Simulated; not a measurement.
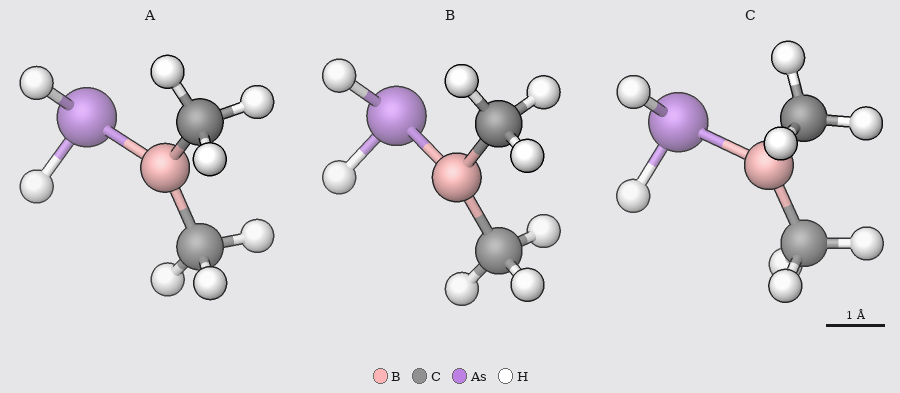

3 geometries from one relaxation of C₂H₈AsB, in shuffled order. Style: ball-and-stick. Shown from a free direction.

It is one of the separated products of a reaction.

Theory: RKS PBE0-D4/def2-TZVP. Set-up: force threshold 0.005 eV/Å; at most 200 steps.

Put them in the order of the run, from the start to the converged end.

B, A, C. They are steps 0, 12, 36, at +0.330 eV, +0.015 eV relative to the last. The largest move after the best rigid fit is that of an H atom, 0.87 Å. By element the largest moves are H 0.87 Å, B 0.42 Å, As 0.37 Å, C 0.22 Å. Near-neighbour distances that change, for instance: As–B 2.094 → 2.025 Å, B–C 1.591 → 1.563 Å, As–H 1.523 → 1.517 Å, C–H 1.095 → 1.100 Å. Among the angles between lasting bonds that change: B–C–H 113.1° → 106.4°, C–B–As 113.1° → 119.3°, B–C–H 107.7° → 112.7°. The energy falls by 0.330 eV in 28 accepted moves (36 points after the start). Largest force component: 1.7 eV/Å at the start, 0.0024 eV/Å at the end. The line search rejected the trial steps at points 9, 10, 15, 16, 19, 20, 23, 26 of the run, counted from 0. The forces were under the threshold at step 11 (counted from 0), but the run went on from there. The run took 2.5 min on 8 threads of Intel Xeon @ 2.50GHz, on a shared host.
